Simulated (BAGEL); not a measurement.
# AlCl3 (aluminium trichloride (monomer)): PBE0/6-311+G(d,p) (density fitting with cc-pvqz-jkfit)

Aim: the energy change on altering one bond length of AlCl3 (aluminium trichloride (monomer)) at PBE0/6-311+G** (density fitting with cc-pvqz-jkfit), from 2 runs. 

The calculation is run with BAGEL 1.2.2.

2 further runs of the same task are left out: 2 set aside as unsound or not needed.

### Step 1. The structure to begin with

The species is AlCl3 (4 atoms), meant as a singlet with charge 0. As SMILES, `Cl[Al](Cl)Cl`. The shape is that of a PBE0-D4/def2-TZVP optimisation.

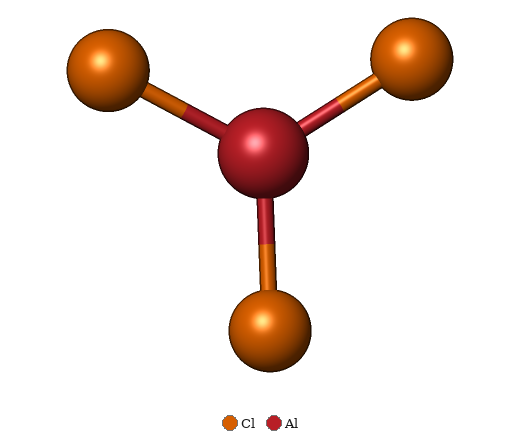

Viewed from a chosen angle; chlorine orange, aluminium red.

### Step 2. The energy at PBE0/6-311+G(d,p) (density fitting with cc-pvqz-jkfit)

Contents of calc.json:

```json
{ "bagel" : [

{
  "title" : "molecule",
  "basis" : "6-311+gss.json",
  "df_basis" : "cc-pvqz-jkfit",
  "angstrom" : true,
  "geometry" : [
    { "atom" : "Cl", "xyz" : [   -1.135050,   -0.108440,    1.726210 ] },
    { "atom" : "Al", "xyz" : [    0.000010,    0.000000,   -0.000020 ] },
    { "atom" : "Cl", "xyz" : [    1.741960,   -1.104030,   -0.163630 ] },
    { "atom" : "Cl", "xyz" : [   -0.606920,    1.212480,   -1.562570 ] }
  ]
},
{
  "title" : "ks",
  "xc_func" : "pbe0"
},
{
  "title" : "print",
  "file" : "orbitals.molden",
  "orbitals" : true
}

]}
```

The basis set 6-311+G** is read from a file made from the Basis Set Exchange's data (not shown).

Run with:

```
$ BAGEL_NUM_THREADS=1 BAGEL calc.json > calc.out
```

The log of the run:

```text
* using 1 threads per process

  ===============================================================
  ===============================================================

  *** Geometry ***

  { "atom" : "Cl", "xyz" : [     -2.144934,     -0.204922,      3.262064 ] },
  { "atom" : "Al", "xyz" : [      0.000019,      0.000000,     -0.000038 ] },
  { "atom" : "Cl", "xyz" : [      3.291827,     -2.086314,     -0.309216 ] },
  { "atom" : "Cl", "xyz" : [     -1.146913,      2.291255,     -2.952829 ] },

  Number of auxiliary basis functions:      592

  Since a DF basis is specified, we compute 2- and 3-index integrals:
    o Being stored without compression. Storage requirement is 0.068 GB

  Number of basis functions:      120
  Number of electrons      :       64

    * METHOD: MOLECULE                             0.71

  *** Kohn-Sham DFT ***

    * Removing 6588 points whose weight is below 1.00e-10
    * Grid points: 53036

  === Nuclear Repulsion ===
   297.6239892621

       - DIIS with orbital gradients will be used.

  === KS iteration (pbe0 / 6-311+gss.json) ===
      0      -1521.89059953          0.28054209           0.73
      1      -1506.41390185          0.19787150           0.57
      2      -1538.92877861          0.18090543           0.60
      3      -1616.24857129          0.08337906           0.63
      4      -1622.66065279          0.00984768           0.56
      5      -1622.66785102          0.00703449           0.57
      6      -1622.70786120          0.00142552           0.69
      7      -1622.70934455          0.00051210           0.63
      8      -1622.70948617          0.00004126           0.59
      9      -1622.70948703          0.00000435           0.63
     10      -1622.70948705          0.00000125           0.58
     11      -1622.70948705          0.00000011           0.55
     12      -1622.70948705          0.00000007           0.58
     13      -1622.70948705          0.00000000           0.60
    * SCF iteration converged.

    * Permanent dipole moment:
           (   -0.000029,     0.000009,     0.000046) a.u.

    * METHOD: KS                                   9.10

    * METHOD: PRINT                                0.08

  ===============================================================
```

Run time: 10 s. Hardware: 1 thread of AMD EPYC 7R43 (Zen 3), shared host; peak memory 0.38 GiB.

### Step 3. The distorted shape, same level

Contents of calc.json:

```json
{ "bagel" : [

{
  "title" : "molecule",
  "basis" : "6-311+gss.json",
  "df_basis" : "cc-pvqz-jkfit",
  "angstrom" : true,
  "geometry" : [
    { "atom" : "Cl", "xyz" : [      -1.305289,      -0.124704,       1.985115 ] },
    { "atom" : "Al", "xyz" : [       0.000010,       0.000000,      -0.000020 ] },
    { "atom" : "Cl", "xyz" : [       1.741960,      -1.104030,      -0.163630 ] },
    { "atom" : "Cl", "xyz" : [      -0.606920,       1.212480,      -1.562570 ] }
  ]
},

{ "title" : "ks", "xc_func" : "pbe0" },

{ "title" : "print", "file" : "orbitals.molden", "orbitals" : true }

]}
```

The basis set 6-311+G** is read from a file made from the Basis Set Exchange's data (not shown).

Run with:

```
$ BAGEL_NUM_THREADS=1 BAGEL calc.json > calc.out
```

The log of the run:

```text
* using 1 threads per process

  ===============================================================
  ===============================================================

  *** Geometry ***

  { "atom" : "Cl", "xyz" : [     -2.466639,     -0.235656,      3.751324 ] },
  { "atom" : "Al", "xyz" : [      0.000019,      0.000000,     -0.000038 ] },
  { "atom" : "Cl", "xyz" : [      3.291827,     -2.086314,     -0.309216 ] },
  { "atom" : "Cl", "xyz" : [     -1.146913,      2.291255,     -2.952829 ] },

  Number of auxiliary basis functions:      592

  Since a DF basis is specified, we compute 2- and 3-index integrals:
    o Being stored without compression. Storage requirement is 0.068 GB

  Number of basis functions:      120
  Number of electrons      :       64

    * METHOD: MOLECULE                             0.42

  *** Kohn-Sham DFT ***

    * Removing 6327 points whose weight is below 1.00e-10
    * Grid points: 53297

  === Nuclear Repulsion ===
   284.2324219286

       - DIIS with orbital gradients will be used.

  === KS iteration (pbe0 / 6-311+gss.json) ===
      0      -1514.38147222          0.28372159           0.60
      1      -1447.23338428          0.22876647           0.49
      2      -1378.02189065          0.19660828           0.48
      3      -1555.44752611          0.16315147           0.51
      4      -1603.28848584          0.07354387           0.49
      5      -1592.36253970          0.11449527           0.53
      6      -1620.08649728          0.05283097           0.51
      7      -1620.95810981          0.04298319           0.51
      8      -1622.00585795          0.02641409           0.54
      9      -1622.65092362          0.00605024           0.52
     10      -1622.68694225          0.00179755           0.51
     11      -1622.68904240          0.00038679           0.49
     12      -1622.68911755          0.00023923           0.52
     13      -1622.68915744          0.00002726           0.50
     14      -1622.68915795          0.00000938           0.50
     15      -1622.68915801          0.00000348           0.52
     16      -1622.68915802          0.00000085           0.51
     17      -1622.68915802          0.00000037           0.52
     18      -1622.68915802          0.00000012           0.52
     19      -1622.68915802          0.00000006           0.51
     20      -1622.68915802          0.00000002           0.50
     21      -1622.68915802          0.00000001           0.50
    * SCF iteration converged.

    * Permanent dipole moment:
           (   -0.319704,    -0.030541,     0.486233) a.u.

    * METHOD: KS                                  11.72

    * METHOD: PRINT                                0.07

  ===============================================================
```

It took 13 s on 1 thread of AMD EPYC 7R43 (Zen 3), shared host; peak memory 0.39 GiB.

### Step 4. What came out

At PBE0/6-311+G** (density fitting with cc-pvqz-jkfit):

| quantity | value |
| --- | --- |
| first shape: total energy | -1622.70949 Eh |
| first shape: dipole moment | 0.00 D |
| first shape: HOMO energy | -9.47 eV |
| first shape: LUMO energy | -1.66 eV |
| first shape: HOMO–LUMO gap | 7.81 eV |
| distorted shape: total energy | -1622.68916 Eh |
| distorted shape: dipole moment | 1.48 D |
| distorted shape: HOMO energy | -9.15 eV |
| distorted shape: LUMO energy | -2.50 eV |
| distorted shape: HOMO–LUMO gap | 6.64 eV |
| energy change with the Cl1–Al2 bond stretched from 2.069 to 2.379 Å | 0.553 eV |

In words: With the Cl1–Al2 bond stretched from 2.069 to 2.379 Å the energy rises by 0.55 eV (53.4 kJ/mol). The first shape isn't relaxed at this level, so the change isn't measured from a minimum.
